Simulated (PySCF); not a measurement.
The calculation's input:

```
{"job": {"kind": "nmr", "xc": "PBE0", "basis": "pcSseg-1", "pop": false}, "charge": 0, "multiplicity": 1}
O     -0.603142     1.191775    -0.020244
C     -0.369526     0.022835    -0.060128
O      0.719640    -0.560632     0.410510
H     -1.034318    -0.737233    -0.497981
H      1.321833     0.094664     0.803024
```

Run with:

```sh
OMP_NUM_THREADS=1 python ens_run.py task.json out
```

Geometry: GFN2-xTB.

Theory: PBE0/pcSseg-1, SCF density, gas phase, non-relativistic (PySCF 2.14.0).

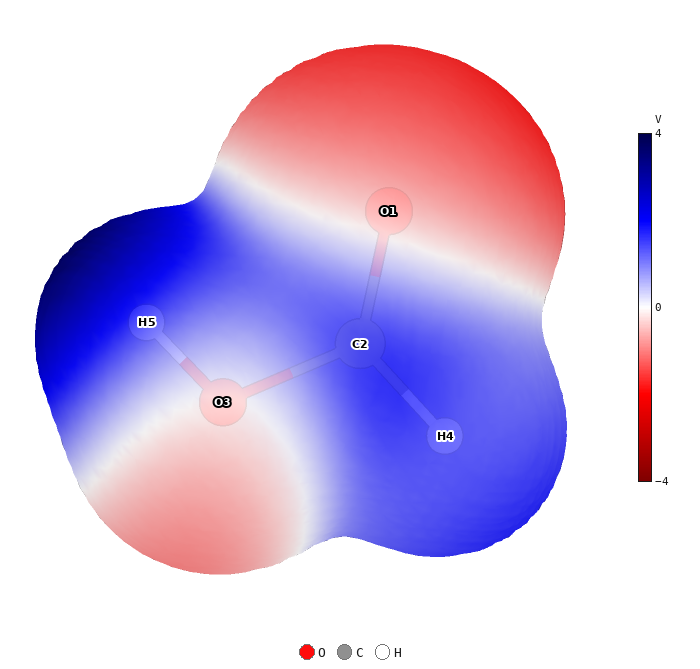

CH₂O₂. The electrostatic potential painted on the density surface at 0.004 e/bohr³, seen across its widest extent; red is negative and blue positive.

Where is the surface potential most negative and most positive?

The most negative region (about −1.8 V) lies over O1, the most positive (about +3.7 V) over H5. O1 is a likely acceptor of a hydrogen bond.

What dipole moment does the calculation give?

Its dipole moment is 1.67 D.

Cost: the PBE0/pcSseg-1 NMR shielding run behind this (5 atoms in its input) took 1.9 s on one thread of Intel Xeon Platinum 8581C, with a peak memory of 0.29 GiB. The host was shared, so the time is rough.
